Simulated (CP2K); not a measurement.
**PM6 run of C7H8OSi (SMILES C1=C[C@H]2C=C[Si@H](C=C2)O1)**

Aim: the energy difference between two shapes of C7H8OSi at PM6, from 2 runs. 

The results are computed with CP2K 2026.2.

## Step 1: The structure to begin with

C7H8OSi has 17 atoms, charge 0, and is taken as a singlet. As SMILES, `C1=C[C@H]2C=C[Si@H](C=C2)O1`. The coordinates come from a GFN2-xTB relaxation.

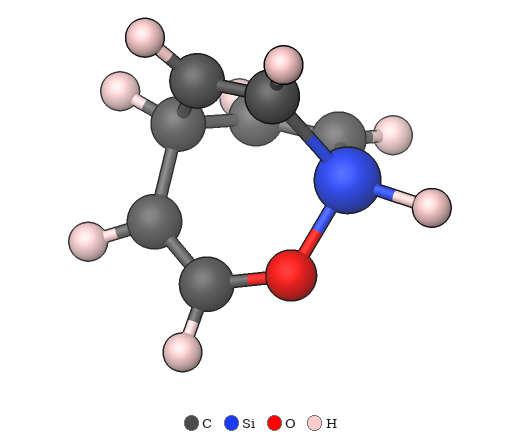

The structure, seen from a chosen angle (carbon dark grey, silicon blue, oxygen red, hydrogen pink).

## Step 2: A single-point energy at PM6

The input, mol.inp:

```
&GLOBAL
   PROJECT mol
   RUN_TYPE ENERGY
   PRINT_LEVEL MEDIUM
&END

&FORCE_EVAL
   METHOD QS
   &DFT
      &QS
         METHOD PM6
         EPS_DEFAULT 1.0E-10
         &SE
            &COULOMB
               CUTOFF [angstrom] 50
               RC_RANGE [angstrom] 0
            &END
            &EXCHANGE
               CUTOFF [angstrom] 50
               RC_RANGE [angstrom] 0
            &END
         &END
      &END
      &POISSON
         PERIODIC NONE
         POISSON_SOLVER ANALYTIC
      &END
      &SCF
         SCF_GUESS ATOMIC
         EPS_SCF 1.0E-07
         MAX_SCF 150
         ADDED_MOS 2
         &DIAGONALIZATION
            ALGORITHM STANDARD
         &END
         &MIXING
            METHOD DIRECT_P_MIXING
            ALPHA 0.4
         &END
      &END
      &PRINT
         &MOMENTS
            PERIODIC F
            REFERENCE COM
            MAX_MOMENT 1
         &END
         &MO ON
            ENERGIES T
            OCCUPATION_NUMBERS T
            NDIGITS 6
            &EACH
               QS_SCF 0
            &END
            ADD_LAST NUMERIC
         &END
         &HIRSHFELD OFF
         &END
      &END
   &END
   &SUBSYS
      &CELL
         ABC 13.5 12.3 12.7
         PERIODIC NONE
      &END
      &COORD
         SCALED T
         C    0.43240815   0.40344837   0.50000000
         C    0.37680000   0.49245081   0.50000000
         C    0.41302815   0.60948496   0.50000000
         C    0.47163778   0.62955976   0.59941102
         C    0.56248741   0.59050935   0.61270551
         Si   0.60637407   0.50380528   0.50000000
         C    0.56248741   0.59050935   0.38729449
         C    0.47163778   0.62955976   0.40058898
         O    0.53203556   0.39681667   0.50000000
         H    0.39822074   0.32361667   0.50000000
         H    0.29751111   0.48131016   0.50000000
         H    0.34794222   0.66240447   0.50000000
         H    0.43419630   0.67638333   0.65975748
         H    0.60234074   0.60571423   0.68491102
         H    0.70248889   0.45176870   0.50000000
         H    0.60234074   0.60571423   0.31508898
         H    0.43419630   0.67638333   0.34024252
      &END
   &END
&END
```

Started as:

```console
$ OMP_NUM_THREADS=1 cp2k.psmp mol.inp > mol.out
```

What it wrote:

```text
CP2K| version string:                                       CP2K version 2026.2
[...]
 GLOBAL| Method name                                                        CP2K
[...]
 GLOBAL| Run type                                                         ENERGY
[...]
                             - Atoms:                                         17
[...]
                             - Spherical basis functions:                     49
[...]
 Number of electrons:                                                         46
[...]
     1 P_Mix/Diag. 0.40E+00    0.0     0.94686603       -35.8672339790 -3.59E+01
[...]
    23 DIIS/Diag.  0.80E-07    0.0     0.00000010       -48.8700563041 -3.27E-13
  *** SCF run converged in    23 steps ***
  Core-core repulsion energy [eV]:                           5066.32470917966475
  Core Hamiltonian energy [eV]:                             -2139.62899724557064
  Two-electron integral energy [eV]:                        -8513.03514623205592
  Electronic energy [eV]:                                   -6396.14657036159861
  Total energy [eV]:                                        -1329.82186118193385
  Atomic reference energy [eV]:                              1329.17345621082154
  Heat of formation [kcal/mol]:                               -14.95257503546790
[...]
 SE_DIPOLE| Moment [Debye]          1.25327454      -0.63064187       0.00000000
 SE_DIPOLE| Derivative [a.u.]       0.00000000       0.00000000       0.00000000
 ENERGY| Total FORCE_EVAL ( QS ) energy [hartree]            -48.870056304083462
[...]
```

Run time: 0.5 s. Hardware: 1 thread of Arm Neoverse N1, shared host; peak memory 0.14 GiB.

## Step 3: The distorted shape

The input, run.inp:

```
&GLOBAL
    PROJECT run
    RUN_TYPE ENERGY
    PRINT_LEVEL MEDIUM
&END

&FORCE_EVAL
    METHOD Quickstep
    &DFT
        ! Quickstep
        &QS
            METHOD PM6
            EPS_DEFAULT 1.0E-10
            &SE
                &COULOMB
                    CUTOFF [angstrom] 50
                    RC_RANGE [angstrom] 0
                &END
                &EXCHANGE
                    CUTOFF [angstrom] 50
                    RC_RANGE [angstrom] 0
                &END
            &END
        &END
        &POISSON
            PERIODIC NONE
            POISSON_SOLVER ANALYTIC
        &END
        &SCF
            SCF_GUESS ATOMIC
            EPS_SCF 1.0E-07
            MAX_SCF 150
            ADDED_MOS 2
            &DIAGONALIZATION
                ALGORITHM STANDARD
            &END
            &MIXING
                METHOD DIRECT_P_MIXING
                ALPHA 0.4
            &END
        &END
        ! extra output
        &PRINT
            &MOMENTS
                PERIODIC F
                REFERENCE COM
                MAX_MOMENT 1
            &END
            &MO ON
                ENERGIES T
                OCCUPATION_NUMBERS T
                NDIGITS 6
                &EACH
                    QS_SCF 0
                &END
                ADD_LAST NUMERIC
            &END
            &HIRSHFELD OFF
            &END
        &END
    &END
    ! structure
    &SUBSYS
        ! box in angstrom
        &CELL
            ABC 13.5 12.3 12.7
            PERIODIC NONE
        &END
        &COORD
            SCALED T
            C    0.43427900   0.40312943   0.50150858
            C    0.37363426   0.49223057   0.50172142
            C    0.41446893   0.60843325   0.50081693
            C    0.47136248   0.63139667   0.59728913
            C    0.56191359   0.59026764   0.61216000
            Si   0.60441552   0.50473707   0.49934976
            C    0.56381648   0.59114984   0.38910331
            C    0.47391063   0.63054911   0.40260480
            O    0.53169159   0.39766618   0.50280543
            H    0.39996930   0.32558211   0.49979591
            H    0.29808907   0.48120943   0.50381197
            H    0.34955811   0.66239870   0.50079992
            H    0.43573307   0.67441789   0.66357630
            H    0.60515589   0.60763146   0.68428701
            H    0.70191093   0.44940919   0.50006724
            H    0.60465189   0.60410220   0.31571299
            H    0.43412419   0.67440033   0.33946024
        &END
    &END
&END
```

Started as:

```console
$ OMP_NUM_THREADS=1 cp2k.psmp -i run.inp -o run.out
```

What it wrote:

```text
CP2K| version string:                                       CP2K version 2026.2
[...]
 GLOBAL| Method name                                                        CP2K
[...]
 GLOBAL| Run type                                                         ENERGY
[...]
                             - Atoms:                                         17
[...]
                             - Spherical basis functions:                     49
[...]
 Number of electrons:                                                         46
[...]
     1 P_Mix/Diag. 0.40E+00    0.0     0.94117810       -35.8367545694 -3.58E+01
[...]
    24 DIIS/Diag.  0.72E-07    0.0     0.00000005       -48.8609319052 -9.95E-14
  *** SCF run converged in    24 steps ***
  Core-core repulsion energy [eV]:                           5077.66823612311418
  Core Hamiltonian energy [eV]:                             -2139.46733485356663
  Two-electron integral energy [eV]:                        -8535.54894986090767
  Electronic energy [eV]:                                   -6407.24180978402092
  Total energy [eV]:                                        -1329.57357366090673
  Atomic reference energy [eV]:                              1329.17345621082154
  Heat of formation [kcal/mol]:                                -9.22692832711434
[...]
 SE_DIPOLE| Moment [Debye]          1.15728064      -0.63608967       0.18325504
 SE_DIPOLE| Derivative [a.u.]       0.00000000       0.00000000       0.00000000
 ENERGY| Total FORCE_EVAL ( QS ) energy [hartree]            -48.860931905179825
[...]
```

Wall time 0.48 s (1 thread of Arm Neoverse N1, shared host); peak memory 0.14 GiB.

## Step 4: Summary of results

Level: PM6.

| quantity | value |
| --- | --- |
| first shape: total energy | -48.87006 Eh |
| first shape: dipole moment | 1.40 D |
| first shape: HOMO energy | -9.34 eV |
| first shape: LUMO energy | -0.03 eV |
| first shape: HOMO–LUMO gap | 9.30 eV |
| first shape: heat of formation | -15.0 kcal/mol |
| distorted shape: total energy | -48.86093 Eh |
| distorted shape: dipole moment | 1.33 D |
| distorted shape: HOMO energy | -9.25 eV |
| distorted shape: LUMO energy | -0.06 eV |
| distorted shape: HOMO–LUMO gap | 9.19 eV |
| distorted shape: heat of formation | -9.2 kcal/mol |
| energy change with the atoms displaced | 0.248 eV |

What this shows: With the atoms displaced the energy rises by 0.25 eV (24.0 kJ/mol). The first shape isn't relaxed at this level, so the change isn't measured from a minimum.
